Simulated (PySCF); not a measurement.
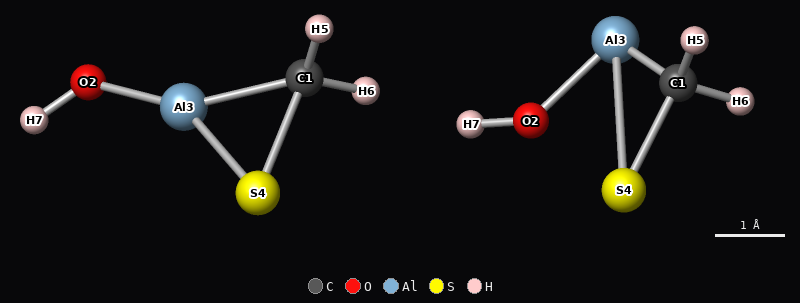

Two geometries of CH3AlOS, drawn at one scale. One is the start of a relaxation, the other its converged end. Style: ball-and-stick. Shown at a tilt.

These are results of PySCF 2.14.0, RKS PBE-D4/def2-SVP, density fitting, not measurements. 

Q: Which of the two is the end point?

A: The left one is the relaxed one. The largest move after the best rigid fit is that of Al3, 1.16 Å. Largest moves by element: Al 1.16 Å, O 1.06 Å, H 0.62 Å, S 0.57 Å, C 0.42 Å. Near-neighbour distances that change, for instance: O2–S4 2.154 → 3.718 Å, Al3–S4 2.661 → 2.137 Å, C1–Al3 1.406 → 1.914 Å, C1–S4 1.876 → 1.973 Å. Among the angles between lasting bonds that change: O2–Al3–S4 53.9° → 150.8°, C1–Al3–O2 96.1° → 151.2°, Al3–C1–S4 107.5° → 66.7°. The energy falls by 254.4 kcal/mol in 54 geometry steps.

The PySCF run behind this (7 atoms in its input) took 4.9 min of wall time on 2 threads of AMD EPYC 7B13. The host was shared, so the time is rough.
